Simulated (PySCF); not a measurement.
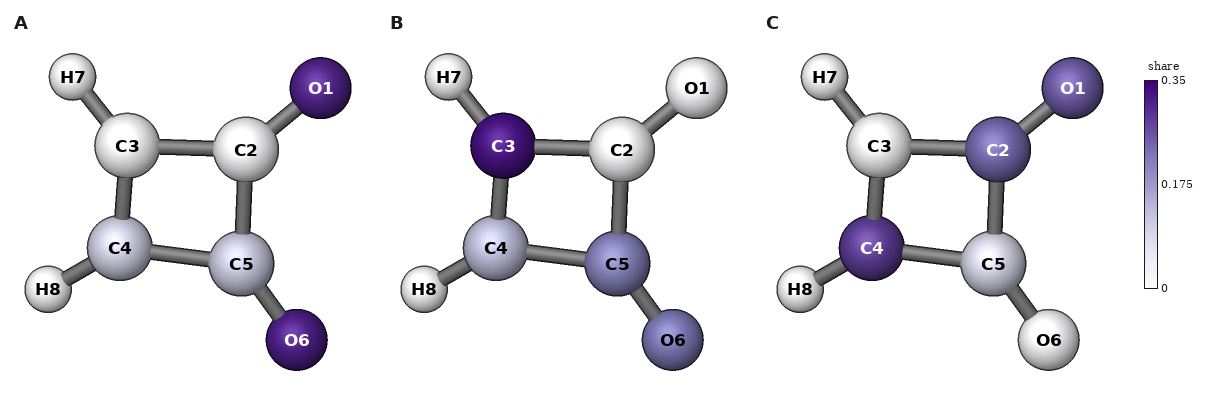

Each panel colours the atoms by their Löwdin share in one orbital (up to four of the largest shares; other atoms are shown as zero). Geometry: a distorted geometry made from a computed GFN2-xTB structure, not a minimum. Computed with B3LYP/def2-SVPD (PySCF 2.14.0).

Question: The panels show the HOMO, LUMO, LUMO+1, in some order. Which is which?

Answer: A: HOMO, −7.58 eV; O6 0.32, O1 0.31, C5 0.10, C4 0.10
B: LUMO+1, −2.69 eV; C3 0.33, O6 0.22, C5 0.21, C4 0.12
C: LUMO, −2.83 eV; C4 0.28, O1 0.25, C2 0.24, C5 0.09

The TDDFT B3LYP/def2-SVPD run behind this (8 atoms in its input) took 6.7 s of wall time on one thread (processor not recorded).
